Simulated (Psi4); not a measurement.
## Frequency calculation of SnO (part 1 of 4)

- system: SnO (tin(ii) oxide), SMILES [O]=[Sn]
- method: MP2/def2-SVP, RHF, core potentials def2 (Psi4 1.11)

The geometry was optimised with mp2/def2-SVP.

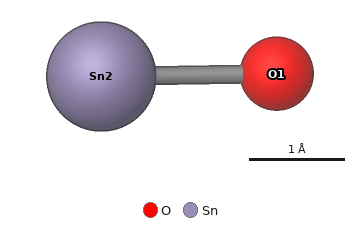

Fig. 1: The structure (ball-and-stick view, seen at a tilt; atoms are numbered from 1 in the order of the input). Sticks mark near contacts. Bond lengths as drawn: O–Sn 1.88 Å.

## Input (osn.inp)
```
memory 1.6 GB

molecule {
  0 1
  O     -0.01615905    -0.14771233    -0.04188200
  Sn     0.19533910     0.23977412     3.48030671
  units au
}

set basis def2-SVP
set reference rhf
set t 298.15
set num_frozen_docc 5
set rotational_symmetry_number 1

e, wfn = frequencies("mp2", return_wfn=True)
print_variables()
```

Run as:
```bash
psi4 -i osn.inp -o osn.out -n 1
```

## What the program printed
```
Psi4 1.11 release

         ----------------------------------------------------------
                                   FINDIF
         ----------------------------------------------------------

  Using finite-differences of gradients to determine vibrational frequencies and
  normal modes. Resulting frequencies are only valid at stationary points.
    Generating geometries for use with 3-point formula.
    Displacement size will be 5.00e-03.
    Number of atoms is 2.
    Number of irreps is 4.
    Number of SALCs is 3.
    Translations projected? 1. Rotations projected? 0.
    Index of SALCs per irrep:
      1 :  0
      2 :
      3 :  1
      4 :  2
    Number of SALCs per irrep:
      Irrep 1: 1
      Irrep 2: 0
      Irrep 3: 1
      Irrep 4: 1
    Number of geometries (including reference) is 5.
    Number of displacements per irrep:
      Irrep 1: 2
      Irrep 2: 0
      Irrep 3: 1
      Irrep 4: 1
 5 displacements needed ...

  //>>>>>>>>>>>>>>>>>>>>>>>>>>>>>>>>>>>//
  //    FiniteDifference Computations  //
  //<<<<<<<<<<<<<<<<<<<<<<<<<<<<<<<<<<<//

    -----------------------------------------------------------------------
                               Psi4 1.11 release

    h
    h
    h

    -----------------------------------------------------------------------

    Memory:     1.5 GiB
    Threads:    1
                ecpint, einsums, f̶o̶r̶t̶e̶, gauxc, gcp, g̶d̶m̶a̶, geometric, g̶p̶u̶_̶d̶f̶c̶c̶,
                i̶n̶t̶e̶g̶r̶a̶t̶o̶r̶x̶x̶, i̶p̶i̶, libefp, m̶d̶i̶, m̶p̶2̶d̶, m̶r̶c̶c̶, ooo,
                o̶p̶e̶n̶f̶e̶r̶m̶i̶o̶n̶p̶s̶i̶4̶, pcmsolver, p̶s̶i̶4̶f̶o̶c̶k̶c̶i̶, p̶s̶i̶x̶a̶s̶,
                p̶y̶e̶i̶n̶s̶u̶m̶s̶, r̶e̶s̶p̶, s̶i̶m̶i̶n̶t̶, s̶n̶s̶m̶p̶2̶,
                v̶2̶r̶d̶m̶_̶c̶a̶s̶s̶c̶f̶

gradient() will perform analytic gradient computation.
    SCF Algorithm Type (re)set to DF.

   => Loading Basis Set <=

    Name: DEF2-SVP
    Role: ORBITAL
    Keyword: BASIS

    !!!  WARNING: ECP capability is in beta. Please check occupations closely.  !!!

         ---------------------------------------------------------
                                   SCF
                              RHF Reference
                        1 Threads,   1525 MiB Core
         ---------------------------------------------------------

  ==> Geometry <==

    Molecular point group: c2v
    Full point group: C_inf_v

    Geometry (in Bohr), charge = 0, multiplicity = 1:

       Center              X                  Y                   Z               Mass
    ------------   -----------------  -----------------  -----------------  -----------------
         O           -0.000000000000     0.000000000000    -3.131944729131    15.994914619570
         SN          -0.000000000000     0.000000000000     0.417800406120   119.902201630000

  Running in c2v symmetry.

  Rotational constants: A = ************  B =      0.33853  C =      0.33853 [cm^-1]
  Rotational constants: A = ************  B =  10148.96479  C =  10148.96479 [MHz]
  Nuclear repulsion =   49.581024353612570

  Charge       = 0
  Multiplicity = 1
  Electrons    = 30
  Nalpha       = 15
  Nbeta        = 15

  ==> Algorithm <==

  SCF Algorithm Type is DF.
  DIIS enabled.
  MOM disabled.
  Fractional occupation disabled.
  Guess Type is SAD.
  Energy threshold   = 1.00e-10
  Density threshold  = 1.00e-10
  Integral threshold = 1.00e-12

  ==> Primary Basis <==

  Basis Set: DEF2-SVP
    Blend: DEF2-SVP
    Number of shells: 16
    Number of basis functions: 40
    Number of Cartesian functions: 43
    Spherical Harmonics?: true
    Max angular momentum: 2

  Core potential: DEF2-SVP
    Number of shells: 4
    Number of ECP primitives: 18
    Number of ECP core electrons: 28
    Max angular momentum: 3

   => Loading Basis Set <=

    Name: (DEF2-SVP AUX)
    Role: JKFIT
    Keyword: DF_BASIS_SCF

  ==> Integral Setup <==

  DFHelper Memory: AOs need 0.005 GiB; user supplied 1.118 GiB.
  SCF_SUBTYPE=INCORE selected. In-core MEM_DF algorithm will be used.
  Using in-core AOs.

  ==> MemDFJK: Density-Fitted J/K Matrices <==

    J tasked:                   Yes
    K tasked:                   Yes
    wK tasked:                   No
    Memory [MiB]:              1144
    Algorithm:                 Core
    Schwarz Cutoff:           1E-12
    Mask sparsity (%):       0.0000
    Fitting Condition:        1E-10

   => Auxiliary Basis Set <=

  Basis Set: (DEF2-SVP AUX)
    Blend: DEF2-UNIVERSAL-JKFIT
    Number of shells: 71
    Number of basis functions: 295
    Number of Cartesian functions: 402
    Spherical Harmonics?: true
    Max angular momentum: 5

  Minimum eigenvalue in the overlap matrix is 3.8991658384E-02.
  Reciprocal condition number of the overlap matrix is 1.2114827988E-02.
    Using symmetric orthogonalization.

  ==> Pre-Iterations <==

  SCF Guess: Superposition of Atomic Densities via on-the-fly atomic UHF (no occupation information).

   -------------------------
    Irrep   Nso     Nmo
   -------------------------
     A1        19      19
     A2         3       3
     B1         9       9
     B2         9       9
   -------------------------
    Total      40      40
   -------------------------

  ==> Iterations <==

                           Total Energy        Delta E     RMS |[F,P]|

   @DF-RHF iter SAD:  -285.79904438856022   -2.85799e+02   0.00000e+00
   @DF-RHF iter   1:  -287.78119766102782   -1.98215e+00   3.34084e-02 DIIS/ADIIS
   @DF-RHF iter   2:  -286.54405546547736    1.23714e+00   7.34052e-02 DIIS/ADIIS
   @DF-RHF iter   3:  -288.07417369681656   -1.53012e+00   1.07068e-02 DIIS/ADIIS
   @DF-RHF iter   4:  -288.09856598329776   -2.43923e-02   1.14737e-03 DIIS/ADIIS
   @DF-RHF iter   5:  -288.09906932656440   -5.03343e-04   1.71701e-04 DIIS/ADIIS
   @DF-RHF iter   6:  -288.09909487323529   -2.55467e-05   7.07486e-05 DIIS
   @DF-RHF iter   7:  -288.09909838542319   -3.51219e-06   3.54914e-05 DIIS
   @DF-RHF iter   8:  -288.09909956689586   -1.18147e-06   1.31670e-05 DIIS
   @DF-RHF iter   9:  -288.09909978175205   -2.14856e-07   2.31195e-06 DIIS
   @DF-RHF iter  10:  -288.09909978394569   -2.19364e-09   2.31344e-07 DIIS
   @DF-RHF iter  11:  -288.09909978397354   -2.78533e-11   5.45786e-08 DIIS
   @DF-RHF iter  12:  -288.09909978397496   -1.42109e-12   4.13043e-09 DIIS
   @DF-RHF iter  13:  -288.09909978397491    5.68434e-14   5.29537e-10 DIIS
   @DF-RHF iter  14:  -288.09909978397491    0.00000e+00   1.00631e-10 DIIS
   @DF-RHF iter  15:  -288.09909978397485    5.68434e-14   3.88315e-11 DIIS
  Energy and wave function converged.

  ==> Post-Iterations <==

    Orbital Energies [Eh]
    ---------------------

    Doubly Occupied:

       1A1   -20.490946     2A1    -5.887740     1B1    -4.078476
       1B2    -4.078476     3A1    -4.067085     4A1    -1.352205
       5A1    -1.347243     1A2    -1.347243     2B1    -1.335591
       2B2    -1.335591     6A1    -1.117711     7A1    -0.550099
       3B1    -0.387292     3B2    -0.387292     8A1    -0.377129

    Virtual:

       4B1     0.017233     4B2     0.017233     9A1     0.132091
      10A1     0.260283     5B1     0.358574     5B2     0.358574
      11A1     0.457715    12A1     0.482594     2A2     0.482594
       6B1     0.563262     6B2     0.563262    13A1     0.736180
      14A1     1.347655     7B1     1.386734     7B2     1.386734
      15A1     1.665961     3A2     3.086029    16A1     3.086029
       8B2     3.117875     8B1     3.117875    17A1     3.279814
       9B1    14.913671     9B2    14.913671    18A1    15.493318
      19A1    52.283328

    Final Occupation by Irrep:
             A1    A2    B1    B2
    DOCC [     8,    1,    3,    3 ]
    NA   [     8,    1,    3,    3 ]
    NB   [     8,    1,    3,    3 ]

  @DF-RHF Final Energy:  -288.09909978397485

   => Energetics <=

    Nuclear Repulsion Energy =             49.5810243536125697
    One-Electron Energy =                -579.0800112316836703
    Two-Electron Energy =                 241.3998870940963002
    Total Energy =                       -288.0990997839748502

Computation Completed

Properties will be evaluated at   0.000000,   0.000000,   0.000000 [a0]

Properties computed using the SCF density matrix

 Multipole Moments:

 ------------------------------------------------------------------------------------
     Multipole            Electronic (a.u.)      Nuclear  (a.u.)        Total (a.u.)
 ------------------------------------------------------------------------------------

 L = 1.  Multiply by 2.5417464519 to convert [e a0] to [Debye]
 Dipole X            :          0.0000000            0.0000000            0.0000000
 Dipole Y            :          0.0000000            0.0000000            0.0000000
 Dipole Z            :         17.9305832          -15.8639489            2.0666343
 Magnitude           :                                                    2.0666343

 ------------------------------------------------------------------------------------

	total time  =          0 seconds =       0.00 minutes

  //>>>>>>>>>>>>>>>>>>>>>>>>>>>>>>>>>>>//
  //               DFMP2               //
  //<<<<<<<<<<<<<<<<<<<<<<<<<<<<<<<<<<<//

   => Loading Basis Set <=

    Name: (DEF2-SVP AUX)
    Role: RIFIT
    Keyword: DF_BASIS_MP2

	 --------------------------------------------------------
	                          DF-MP2
	      2nd-Order Density-Fitted Moller-Plesset Theory
	              RMP2 Wavefunction,   1 Threads

	 --------------------------------------------------------

   => Auxiliary Basis Set <=

  Basis Set: (DEF2-SVP AUX)
    Blend: DEF2-SVP-RI
    Number of shells: 46
    Number of basis functions: 162
    Number of Cartesian functions: 200
    Spherical Harmonics?: true
    Max angular momentum: 4

	 --------------------------------------------------------
	                 NBF =    40, NAUX =   162
	 --------------------------------------------------------
	   CLASS    FOCC     OCC    AOCC    AVIR     VIR    FVIR
	   PAIRS       5      15      10      25      25       0
	 --------------------------------------------------------

  DFHelper Memory: AOs need 0.005 GiB; user supplied 1.118 GiB.
  SCF_SUBTYPE=INCORE selected. In-core MEM_DF algorithm will be used.
  Using in-core AOs.

         ------------------------------------------------------------
                                     CPHF
         ------------------------------------------------------------

  ==> Geometry <==

    Molecular point group: c2v
    Full point group: C_inf_v

    Geometry (in Bohr), charge = 0, multiplicity = 1:

       Center              X                  Y                   Z               Mass
    ------------   -----------------  -----------------  -----------------  -----------------
         O            0.000000000000     0.000000000000    -3.131944729131    15.994914619570
         SN           0.000000000000     0.000000000000     0.417800406120   119.902201630000

  Nuclear repulsion =   49.581024353612570
  Reference energy  = -288.099099783974850

  ==> Basis Set <==

  Basis Set: DEF2-SVP
    Blend: DEF2-SVP
    Number of shells: 16
    Number of basis functions: 40
    Number of Cartesian functions: 43
    Spherical Harmonics?: true
    Max angular momentum: 2

  Core potential: DEF2-SVP
    Number of shells: 4
    Number of ECP primitives: 18
    Number of ECP core electrons: 28
    Max angular momentum: 3

   Number of roots    =         1
   Preconditioning    =    JACOBI
   Convergence cutoff =     1E-06
   Maximum iterations =       100

   => Auxiliary Basis Set <=

  Basis Set: (DEF2-SVP AUX)
    Blend: DEF2-UNIVERSAL-JKFIT
    Number of shells: 71
    Number of basis functions: 295
    Number of Cartesian functions: 402
    Spherical Harmonics?: true
    Max angular momentum: 5

  ==> CPHF Iterations <==

  => Iterations <=

             Iter  Converged  Remaining    Residual
  CGR           1          0          1   1.963E-01
  CGR           2          0          1   1.004E-01
  CGR           3          0          1   3.003E-02
  CGR           4          0          1   4.499E-03
  CGR           5          0          1   9.643E-04
  CGR           6          0          1   1.121E-04
  CGR           7          0          1   1.941E-05
  CGR           8          0          1   3.286E-06
  CGR           9          1          0   3.266E-07

    CGRSolver converged.

  ==> DFCorrGrad: Density-Fitted Correlated Gradients <==

    Integrals threads:           1
    Memory [GiB]:            1.118
    Schwarz Cutoff:          0E+00
    Fitting Condition:       1E-10

   => Auxiliary Basis Set <=

  Basis Set: (DEF2-SVP AUX)
    Blend: DEF2-UNIVERSAL-JKFIT
    Number of shells: 71
    Number of basis functions: 295
    Number of Cartesian functions: 402
    Spherical Harmonics?: true
    Max angular momentum: 5

	-----------------------------------------------------------
	 ==================> DF-MP2 Energies <====================
	-----------------------------------------------------------
	 Reference Energy          =    -288.0990997839748502 [Eh]
	 Singles Energy            =      -0.0000000000000000 [Eh]
	 Same-Spin Energy          =      -0.0889294533794520 [Eh]
	 Opposite-Spin Energy      =      -0.2257312284989449 [Eh]
	 Correlation Energy        =      -0.3146606818783969 [Eh]
	 Total Energy              =    -288.4137604658532723 [Eh]
	-----------------------------------------------------------
	 ================> DF-SCS-MP2 Energies <==================
	-----------------------------------------------------------
	 SCS Same-Spin Scale       =       0.3333333333333333 [-]
	 SCS Opposite-Spin Scale   =       1.2000000000000000 [-]
	 SCS Same-Spin Energy      =      -0.0296431511264840 [Eh]
	 SCS Opposite-Spin Energy  =      -0.2708774741987338 [Eh]
	 SCS Correlation Energy    =      -0.3005206253252178 [Eh]
	 SCS Total Energy          =    -288.3996204093000415 [Eh]
	-----------------------------------------------------------

  -Total Gradient:
     Atom            X                  Y                   Z
    ------   -----------------  -----------------  -----------------
       1        0.000000000000    -0.000000000000    -0.000221906900
       2        0.000000000000     0.000000000000     0.000221906899

	total time  =          1 seconds =       0.02 minutes

    Psi4 run time: 0:00:00.95

    -----------------------------------------------------------------------
                               Psi4 1.11 release

    h
    h
    h

    -----------------------------------------------------------------------

    Memory:     1.5 GiB
    Threads:    1
                ecpint, einsums, f̶o̶r̶t̶e̶, gauxc, gcp, g̶d̶m̶a̶, geometric, g̶p̶u̶_̶d̶f̶c̶c̶,
                i̶n̶t̶e̶g̶r̶a̶t̶o̶r̶x̶x̶, i̶p̶i̶, libefp, m̶d̶i̶, m̶p̶2̶d̶, m̶r̶c̶c̶, ooo,
                o̶p̶e̶n̶f̶e̶r̶m̶i̶o̶n̶p̶s̶i̶4̶, pcmsolver, p̶s̶i̶4̶f̶o̶c̶k̶c̶i̶, p̶s̶i̶x̶a̶s̶,
                p̶y̶e̶i̶n̶s̶u̶m̶s̶, r̶e̶s̶p̶, s̶i̶m̶i̶n̶t̶, s̶n̶s̶m̶p̶2̶,
                v̶2̶r̶d̶m̶_̶c̶a̶s̶s̶c̶f̶

gradient() will perform analytic gradient computation.
    SCF Algorithm Type (re)set to DF.

  ==> Geometry <==

    Molecular point group: c2v
    Full point group: C_inf_v

    Geometry (in Bohr), charge = 0, multiplicity = 1:

       Center              X                  Y                   Z               Mass
    ------------   -----------------  -----------------  -----------------  -----------------
         O            0.000000000000     0.000000000000    -3.133119051949    15.994914619570
         SN           0.000000000000     0.000000000000     0.417957060401   119.902201630000

  Running in c2v symmetry.

  Rotational constants: A = ************  B =      0.33828  C =      0.33828 [cm^-1]
  Rotational constants: A = ************  B =  10141.35836  C =  10141.35836 [MHz]
  Nuclear repulsion =   49.562440914152063

  Charge       = 0
  Multiplicity = 1
  Electrons    = 30
  Nalpha       = 15
  Nbeta        = 15

   => Auxiliary Basis Set <=

  Basis Set: (DEF2-SVP AUX)
    Blend: DEF2-UNIVERSAL-JKFIT
    Number of shells: 71
    Number of basis functions: 295
    Number of Cartesian functions: 402
    Spherical Harmonics?: true
    Max angular momentum: 5
```

The Psi4 run behind this (2 atoms in its input) took 6 s on one thread of Intel Xeon 6975P-C (Granite Rapids). The host was shared with other jobs.
